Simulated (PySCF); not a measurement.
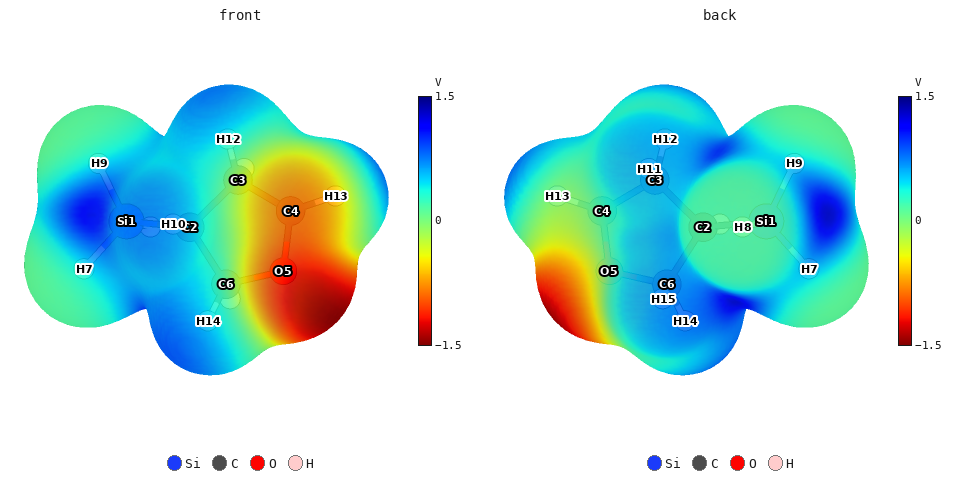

The picture shows: C₄H₉OSi (doublet). The molecular electrostatic potential painted on the density surface at 0.002 e/bohr³, seen from the front and from behind; the colour scale runs from red (negative) to blue (positive).

Geometry: GFN2-xTB.

Level of theory: UKS B3LYP, pcH-1 on C H O Si, non-relativistic, mean-field spin-orbit, GIAO (PySCF).

```xyz
15

Si    2.0137   -0.1014    0.1138
C     0.1945    0.4126    0.2909
C    -0.7358   -0.7095    0.7743
C    -2.0361   -0.2857    0.1929
O    -1.8663    0.5713   -0.8643
C    -0.4809    0.8216   -1.0206
H     2.7904    1.0441   -0.3615
H     2.1004   -1.2021   -0.8479
H     2.4941   -0.5376    1.4248
H     0.1014    1.2499    0.9901
H    -0.4118   -1.6885    0.3826
H    -0.7666   -0.7926    1.8620
H    -2.9406   -0.8642    0.1739
H    -0.3425    1.8759   -1.2698
H    -0.1182    0.2142   -1.8630
```

Which sites attract a positive test charge, and which a negative one?

Answer. A positive charge is drawn to the negative regions and a negative charge to the positive ones. The most negative region (about −1.5 V) lies over O5, the most positive (about +1.2 V) over Si1. O5 is a likely acceptor of a hydrogen bond.

The PySCF run behind this (15 atoms in its input) took 42 s of wall time on one thread of AMD EPYC 7B13, with a peak memory of 0.93 GiB. The host was shared with other jobs, which can slow a run.
